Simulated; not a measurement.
# A thicker film of LiH (110) from two thinner ones

In a field along its normal an insulating film takes a dipole p. Written as a length, p/(ε₀AE), it should grow by 1 − 1/ε for each ångström added.

How it was computed: unnamed code, plane waves with PAW datasets (the program's set soft_2), PBEsol; rocksalt films relaxed at a bulk in-plane lattice constant near the measured one, then held in weak fields of both signs with a dipole correction (A is the cell's area, E the outer field).

```
     run  distance between the outer atoms (Å)  p/(ε₀AE) (Å)
 5 units                                 5.524         6.212
 8 units                                 9.729         9.458
12 units                                15.346             ?
```

Q: Estimate the withheld value from the rows shown.

Two rows fix a line: slope = (9.458 − 6.212) / (9.729 − 5.524) = 0.7719, intercept 1.9481. That slope means ε = 1/(1 − 0.7719) = 4.38. At 15.346 it gives 0.7719 × 15.346 + 1.9481 = 13.794 Å, beyond the rows fitted. Rounding of the rows alone allows about ±0.003 Å there; two rows can't show whether the line holds.

The run itself gives 13.848 Å: a miss of +0.054 Å, or 0.4 % of the value. The length is met to within 1 %, though ε is more sensitive than the length: the two thickest films give ε = 4.58.

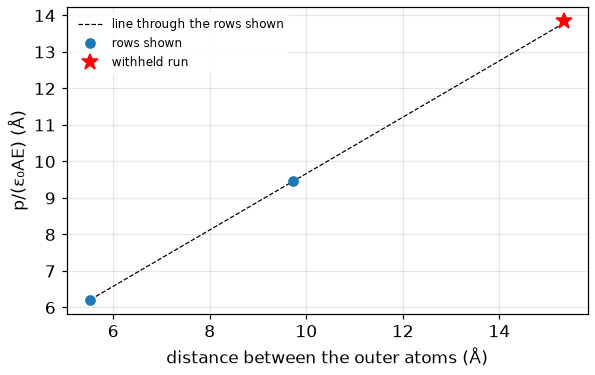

The fit and the withheld run.

Caveats: This is the electronic response alone. A unit is one step of the cut along the normal (a plane, a pair of planes or a cell), and the layers relax along it, away from their bulk spacing where the functional's lattice constant differs from the one held.

Wall times in the study that this comes from, which may hold more runs than are used here (PBEsol, LiH, k-mesh 10×6×1, cutoff 420 eV), all on 4 threads of Arm Neoverse V1, shared host:

| run | atoms | runs | wall time |
| --- | --- | --- | --- |
| relaxation of atoms | 10 | 3 | 11 s each |
| SCF | 10 | 3 | 4.6 to 4.7 s each |
| relaxation of atoms | 16 | 1 | 20 s |
| SCF | 16 | 3 | 7.6 to 8.6 s each |
| relaxation of atoms | 24 | 3 | 30 to 55 s each |
| SCF and DOS | 24 | 1 | 16 s |
| SCF | 24 | 2 | 18 s each |

[Logs are printed without paths, hosts, clocks, repeated set-up lines and the standing remarks that a program may print on its own settings, such as how far it seeks lower states.]
